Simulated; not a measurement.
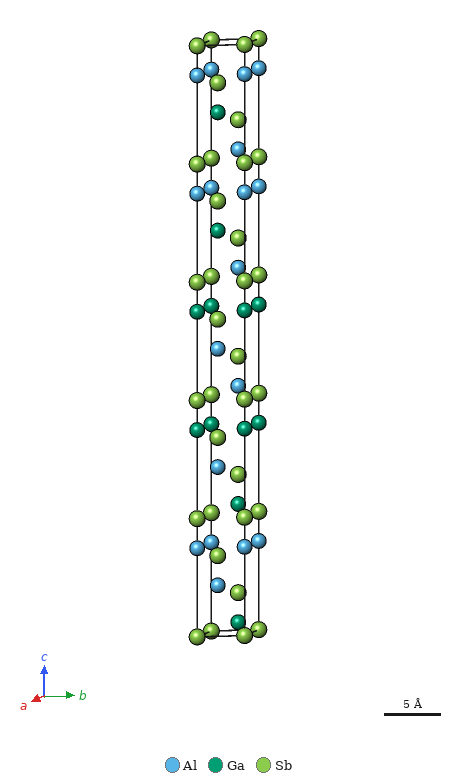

The structure (spheres-only view of the cell 3 times as large as that of the calculation, set on its symmetry axes, seen slightly off an axis). An atom can appear more than once, as a periodic image.

**Al$_{3}$Ga$_{2}$Sb$_{5}$: single-point calculation**

- system: Al$_{3}$Ga$_{2}$Sb$_{5}$ (10 atoms in the cell)
- method: DFT PBE, scalar-relativistic, plane waves, PAW, no spin polarisation

The structure was made by a generator, so it may or may not be a known phase.

Log
```
Warning: checkpoint.read: basis.xc_grid differs: saved 2, current 1 (points along each axis for each point of the dense box; where the key is left out runs that use forces, runs that use the stress, dielectric runs by a finite field, finite-displacement phonons, runs of phonons.displacement_patterns under a GGA or a meta-GGA, phonons by method: dfpt, dielectric runs by the response, runs on support functions, runs on PAW files under a meta-GGA or a hybrid on one, runs at kind: all_electron or under a hybrid on a GGA, runs under a text's formulas of a gradient, and runs on PAW files that evaluate rPW86 or Becke's exchange or LYP's correlation can take a finer level, which can go by the root key accuracy; a number is taken as typed: the saved number, typed, holds this deck to the state's level, where the deck is accepted there); the SCF iterates at this deck's level from the saved density; a trajectory continued from that state goes on on another energy surface; basis.xc_grid: 2, typed and accepted, keeps it on the saved one
basis.fft_grid_basis auto: the FFT boxes are laid along the combinations [[1, 0, -1], [0, 1, -1], [0, 0, 1]] of the cell's own vectors, 4.399, 4.399 and 18.134 Å long. The dense box has 30×30×125 points. Along the cell's own vectors, as sized, it would have 125×125×125, 17.36 times as many. Of the 6 symmetry operations that the crystal satisfies within crystal.symmetry.tolerance (time reversal apart; of a slab, those that keep its plane) the dense box along the cell's own vectors carries 6, and the one as laid loses 4 of those. basis.fft_grid_basis: typed keeps the cell's own vectors: state it where this run's energies or levels are differenced outside the engine with another run's, or held beside a run that keeps those vectors.
Engine: dft, x86_64-unknown-linux-gnu
Pseudopotentials: kind: paw
Pseudopotential: Al, paw, valence charge 3, recommended cutoff 420 eV (normal), Al.paw
Pseudopotential: Ga, paw, valence charge 13, recommended cutoff 420 eV (normal), Ga.paw
Pseudopotential: Sb, paw, valence charge 15, recommended cutoff 420 eV (normal), Sb.paw
Functional definition: PBE
  parameter kappa = 0.804
  parameter beta = 0.06672455060314922
  exchange = pbe_x(kappa = kappa, mu = beta*pi^2/3)
  correlation = pbe_c(beta = beta)
Crystal: 10 atoms, lattice volume = 300.966 Å³
Basis set: ecut = 420 eV, 5935 PW (Γ), FFT grids on a1−a3, a2−a3, a3
Bands: 66, of which v1, the nominal top of the filled ones, is band 55 counted from 1 (54 counted from 0)
Symmetry: 6 space group operations
Space group: R3m (ITA 160), of the structure as read, at distance tolerance 6.7e-5 Å
k-points: 189 of 1728 (time reversal used)
Non-local potential: Al, projectors of the file, l = 0: 2, l = 1: 2, l = 2: 1
Non-local potential: Ga, projectors of the file, l = 0: 2, l = 1: 2, l = 2: 3, l = 3: 1
Non-local potential: Sb, projectors of the file, l = 0: 2, l = 1: 2, l = 2: 2, l = 3: 2
PAW form: soft (Blöchl's): semilocal exchange-correlation on the pseudo side does not see the compensation charge
PAW one-centre angular grid: Al, 110 points (default); XC on 64 Gauss nodes
PAW one-centre angular grid: Ga, 590 points (default); XC on 64 Gauss nodes
PAW one-centre angular grid: Sb, 590 points (default); XC on 64 Gauss nodes
Initial density: read from a saved state, or passed on in memory by an earlier SCF of this step, an earlier step, the calling program or the single point that the run made first
Initial wavefunctions: pseudopotential atomic-orbital guess
Functional: x = pbe(κ = 0.804, μ = 0.2195149727645171), c = pbe(β = 0.06672455060314922)
iter 1 solved again at ethr=3.39e-7 eV; its pass at ethr=3.10e-3 eV (dr2=3.73e-4 eV) is discarded
SCF iter   1: F=—  HF=-41602.674993 eV  |F-HF|=—  |Δ(HF+E_count)|=         —  Δρ=1.60e-6  dr2=9.53e-9  ethr=3.39e-7  ⟨swp⟩=4.2  Hψ=82672  notcnv=0
eigensolver tolerance schedule: the retry pair's looser diagonalisation over-reported the residual by 39113.58 of it (diagonalisation noise at an unbounded share of the residual, at the tolerance the schedule requests for it); recorded, not acted on — ethr = c·dr2/N_el stays at c = 1.0e-1
preconditioner: auto → Resta (q_TF=auto, 2.307 Å⁻¹)  ε∞=3.4  [insulator: Δε(μ)=0.287 eV  Ē_g=10.779 eV  σ=0.010 eV  W_gap=1.00  n_scr=66 (ndim 8)  ℏωp=16.6 eV  f_vac=0.037  D(μ)=0.00/eV (n_scr^D=0)  ε∞_Penn≈3.4]
SCF iter   2: F=—  HF=-41602.675028 eV  |F-HF|=—  |Δ(HF+E_count)|=   3.57e-5  Δρ=1.05e-6  dr2=4.39e-9  ethr=8.67e-12  ⟨swp⟩=6.7  Hψ=43894  notcnv=0
SCF iter   3: F=-41602.675028 eV  HF=-41602.675028 eV  |F-HF|=3.57e-9  |Δ(HF+E_count)|=   8.62e-9  Δρ=5.00e-7  dr2=1.42e-9  ethr=3.99e-12  ⟨swp⟩=1.0  Hψ=32350  notcnv=0
SCF 1 converged in 3 iterations: F = -41602.675028 eV  dr2 = 1.42e-9
  greatest PAW one-centre occupation: 0.995 electrons in one spin orbital (limit 2), on the Sb atom at site 5 (counted from 0), in its partial waves of l = 2
NSCF: frozen V_eff on 30 k-points
SCF converged after 3 iterations
Free energy (F): -41602.675028 eV
Harris-Foulkes:  -41602.675028 eV  (|F-HF|=3.57e-9)
Internal energy: -41602.675028 eV  (E = F + TS)
E sigma→0 (E₀):  -41602.675028 eV
Fermi energy:    6.458799 eV
--- Per-component energies (eV) ---
  E_band       = -1198.041530
  E_kinetic    = 1330.461011
  E_local      = -15032.925089  (includes V_loc(G=0)·N_el)
  E_nonlocal   = 2696.391303
  E_hartree    = 6902.405752
  E_xc         = -944.794229
  E_vxc        = -677.923928  (∫ρ·V_xc dr)
  E_paw        = -28263.560290  (= ΣΔE_a)
  E_vpaw       = -3318.856073  (= ΣTr[D̂ρ^β])
  E_aug_tail   = -0.000250  (compensation charges beyond the density's cutoff)
  E_ewald      = -8290.653237
  E_smearing   = -0.000000  (= −TS)
  E_closure    = 0.000000  (closes the sum)
  Σ components = -41602.675028   (vs F -41602.675028, Δ=0.00e0)
--- Band table (eV; the first three rows and the last of 189) ---
  k-point 0: bands = ["-22.1402", "-22.1402", "-22.1371", "-22.1371", "-22.1219", "-22.1192", "-22.1132", "-22.1132", "-22.1105", "-22.1105", "-22.0377", "-22.0334", "-22.0248", "-22.0248", "-22.0206", "-22.0206", "-22.0077", "-22.0077", "-22.0036", "-22.0036", "-21.9927", "-21.9910", "-21.9910", "-21.9745", "-21.9745", "-8.4428", "-8.4390", "-8.4262", "-8.4262", "-8.4224", "-8.4224", "-8.3902", "-8.3902", "-8.3864", "-8.3864", "-4.4710", "-4.2007", "-3.9986", "-3.2815", "-3.2378", "1.0333", "1.1615", "3.3295", "3.6993", "5.3899", "5.3899", "5.4223", "5.4223", "5.8050", "5.8050", "5.9649", "5.9649", "6.2928", "6.3152", "6.3152", "6.6021", "7.0943", "7.5265", "7.6960", "7.9521", "9.2769", "9.2772", "9.2772", "9.8103", "9.8103", "9.8737"]
  k-point 1: bands = ["-22.1402", "-22.1399", "-22.1371", "-22.1369", "-22.1217", "-22.1191", "-22.1133", "-22.1132", "-22.1105", "-22.1105", "-22.0376", "-22.0333", "-22.0249", "-22.0248", "-22.0207", "-22.0206", "-22.0077", "-22.0075", "-22.0036", "-22.0034", "-21.9926", "-21.9910", "-21.9908", "-21.9745", "-21.9744", "-8.4430", "-8.4392", "-8.4266", "-8.4255", "-8.4228", "-8.4217", "-8.3905", "-8.3902", "-8.3868", "-8.3864", "-4.4135", "-4.1457", "-3.9441", "-3.2419", "-3.1834", "1.0315", "1.1884", "3.2312", "3.6327", "4.7969", "4.9584", "5.2065", "5.2814", "5.4004", "5.4186", "5.5480", "5.6181", "6.0362", "6.1661", "6.2061", "7.3482", "7.6363", "8.0215", "8.1400", "8.3845", "9.2323", "9.3729", "9.4917", "9.5197", "9.7027", "9.7869"]
  k-point 2: bands = ["-22.1403", "-22.1393", "-22.1372", "-22.1362", "-22.1213", "-22.1187", "-22.1135", "-22.1132", "-22.1107", "-22.1104", "-22.0372", "-22.0329", "-22.0251", "-22.0247", "-22.0209", "-22.0204", "-22.0077", "-22.0070", "-22.0036", "-22.0028", "-21.9923", "-21.9910", "-21.9903", "-21.9747", "-21.9742", "-8.4440", "-8.4402", "-8.4271", "-8.4233", "-8.4233", "-8.4195", "-8.3915", "-8.3901", "-8.3877", "-8.3863", "-4.2441", "-3.9853", "-3.7835", "-3.1251", "-3.0319", "1.0055", "1.2270", "2.8827", "3.2501", "3.9233", "4.1642", "4.2945", "4.8169", "4.9090", "5.0651", "5.1244", "5.3054", "5.8088", "5.9125", "5.9631", "7.9064", "8.0651", "8.4050", "8.5148", "8.5808", "9.2241", "9.3315", "9.8405", "9.8991", "9.9965", "10.0568"]
  k-point 188: bands = ["-22.1402", "-22.1402", "-22.1371", "-22.1371", "-22.1219", "-22.1192", "-22.1132", "-22.1132", "-22.1105", "-22.1105", "-22.0377", "-22.0334", "-22.0248", "-22.0248", "-22.0206", "-22.0206", "-22.0077", "-22.0077", "-22.0036", "-22.0036", "-21.9927", "-21.9910", "-21.9910", "-21.9745", "-21.9745", "-8.4428", "-8.4390", "-8.4262", "-8.4262", "-8.4224", "-8.4224", "-8.3902", "-8.3902", "-8.3864", "-8.3864", "-4.4121", "-4.3492", "-3.7521", "-3.6119", "-3.0572", "0.6934", "1.9359", "2.3236", "4.9589", "5.1152", "5.3422", "5.3422", "5.5478", "5.5478", "5.6397", "5.6397", "6.1496", "6.1496", "6.2152", "6.2152", "6.9543", "7.0881", "7.6346", "7.8362", "7.9713", "9.4593", "9.4593", "9.4871", "9.4871", "9.5712", "9.6418"]
```

This output came from the following input.

Input
```yaml
crystal:
  lattice:
    - [2.1997434536, 1.270022475, 17.9548736765]
    - [-2.1997434536, 1.270022475, 17.9548736765]
    - [0.0, -2.5400449501, 17.9548736765]
  atoms:
    - { symbol: Al, position: [0.9499263931, 0.9499263931, 0.9499263931] }
    - { symbol: Al, position: [0.1500303201, 0.1500303201, 0.1500303201] }
    - { symbol: Al, position: [0.7498828831, 0.7498828831, 0.7498828831] }
    - { symbol: Ga, position: [0.550059419, 0.550059419, 0.550059419] }
    - { symbol: Ga, position: [0.3500137058, 0.3500137058, 0.3500137058] }
    - { symbol: Sb, position: [7.7246e-06, 7.7246e-06, 7.7246e-06] }
    - { symbol: Sb, position: [0.6000269161, 0.6000269161, 0.6000269161] }
    - { symbol: Sb, position: [0.200072269, 0.200072269, 0.200072269] }
    - { symbol: Sb, position: [0.8000088466, 0.8000088466, 0.8000088466] }
    - { symbol: Sb, position: [0.3999715226, 0.3999715226, 0.3999715226] }
basis:
  ecutwfc: 420
kpoints:
  mp_grid: { grid: [12, 12, 12] }
hamiltonian:
  xc: pbe
scf:
  occupations: { method: gaussian, width: 0.01 }
output:
  forces: false
  stress: false
  eigenvalues: true
  eigenstates:
    kpoints:
      - [0.0, 0.0, 0.0]
      - [0.007002001, -0.007002001, 0.0]
      - [-0.007002001, 0.007002001, 0.0]
      - [0.004042607, 0.004042607, -0.008085214]
      - [-0.004042607, -0.004042607, 0.008085214]
      - [0.057152138, 0.057152138, 0.057152138]
      - [-0.057152138, -0.057152138, -0.057152138]
      - [0.007809717, -0.002092607, -0.00571711]
      - [-0.007809717, 0.002092607, 0.00571711]
      - [0.045363827, 0.035461502, 0.040412664]
      - [-0.045363827, -0.035461502, -0.040412664]
      - [0.043271219, 0.043271219, 0.034695555]
      - [-0.043271219, -0.043271219, -0.034695555]
      - [0.03937341, 0.031288195, 0.028328802]
      - [-0.03937341, -0.031288195, -0.028328802]
      - [0.0, 0.0, 0.0]
      - [0.007002001, -0.007002001, 0.0]
      - [-0.007002001, 0.007002001, 0.0]
      - [0.004042607, 0.004042607, -0.008085214]
      - [-0.004042607, -0.004042607, 0.008085214]
      - [0.057152138, 0.057152138, 0.057152138]
      - [-0.057152138, -0.057152138, -0.057152138]
      - [0.007809717, -0.002092607, -0.00571711]
      - [-0.007809717, 0.002092607, 0.00571711]
      - [0.045363827, 0.035461502, 0.040412664]
      - [-0.045363827, -0.035461502, -0.040412664]
      - [0.043271219, 0.043271219, 0.034695555]
      - [-0.043271219, -0.043271219, -0.034695555]
      - [0.03937341, 0.031288195, 0.028328802]
      - [-0.03937341, -0.031288195, -0.028328802]
    e_range: [-1.786891, 1.786891]
checkpoint:
  read: start.run
  write: ck
  compress: false
  write_wavefunctions: false
  write_every: 100000
```

Launch command:
```bash
dft run input.yaml --threads 4 --pin off --max-ram 8192MiB --backend cpu --events-out ev --progress --plain --runs-dir out
```

Summary

| quantity | value |
| --- | --- |
| outcome | converged |
| space group (tolerance 0.01 Å) | R3m (160) |
| electrons treated | 110 |
| free energy | −41602.6750 eV |
| Fermi energy | 6.459 eV |
| gap on the k-point mesh | 0.29 eV |
| hardware | 4 threads of Intel Xeon @ 2.50GHz (Skylake/Cascade Lake), 189 GiB of memory available, shared host |
| wall time | 2.4 min (CPU time 9.3 min) |
| peak memory | 2.4 GiB |
